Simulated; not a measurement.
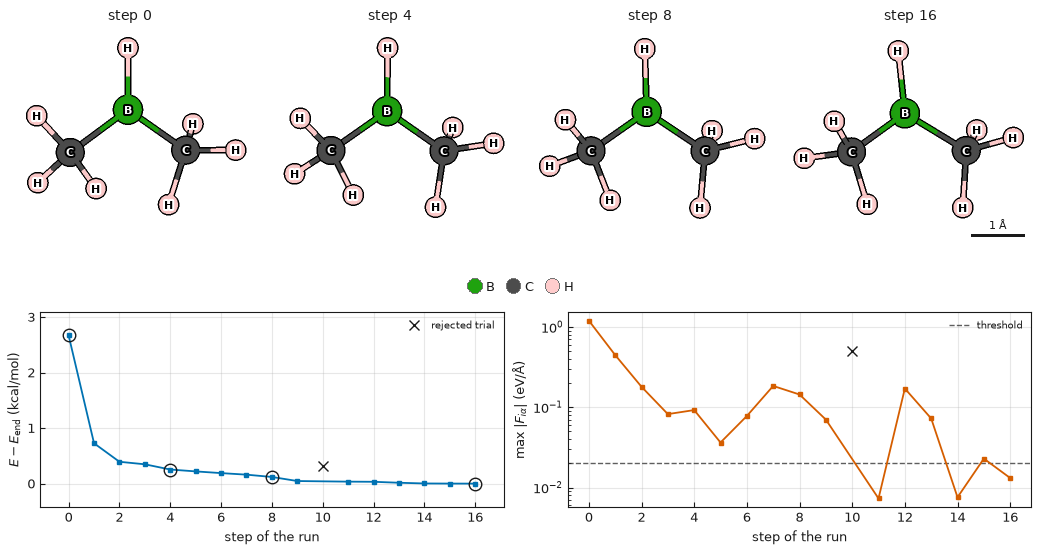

Frames of a relaxation of C2H7B, marked on the history of the run. The picture is a ball-and-stick view, seen from a free direction.

The run prepares the start of a later molecular dynamics calculation, from a guessed geometry.

The calculation used RKS PBE0-D4/def2-SVPD. Set-up: no spin polarisation; force threshold 0.02 eV/Å; at most 40 steps.

Describe the path.

The largest move after the best rigid fit is that of an H atom, 0.55 Å. By element the largest moves are H 0.55 Å, B 0.13 Å, C 0.04 Å. Near-neighbour distances that change, for instance: B–C 1.600 → 1.561 Å, B–H 1.190 → 1.215 Å, C–H 1.110 → 1.100 Å. Among the angles between lasting bonds that change: B–C–H 109.5° → 115.2°, B–C–H 109.5° → 115.1°, B–C–H 109.5° → 105.0°. Among other motions, groups turn about B–C by about 40°. After 15 accepted moves (16 points after the start) the energy has fallen by 2.67 kcal/mol. Largest force component: 1.2 eV/Å at the start, 0.013 eV/Å at the end. The line search rejected the trial step at point 10 of the run, counted from 0. The forces were under the threshold at step 11 (counted from 0), but the run went on from there. From step 0 to 4: an H atom moves most (0.20 Å), energy −2.41 kcal/mol. From step 4 to 8: an H atom moves most (0.18 Å), energy −0.13 kcal/mol. From step 8 to 16: an H atom moves most (0.21 Å), energy −0.12 kcal/mol.

Timing: the PBE0-D4/def2-SVPD relaxation behind this (10 atoms in its input) took 21 s of wall time on 2 threads of Intel Xeon Platinum 8488C (Sapphire Rapids), with a peak memory of 0.22 GiB. Launch command: `dft run input.yaml --threads 2 --pin off --max-ram 3072MiB --backend cpu --events-out ev --progress --plain --runs-dir out`. The host was shared, and the program was a development build.
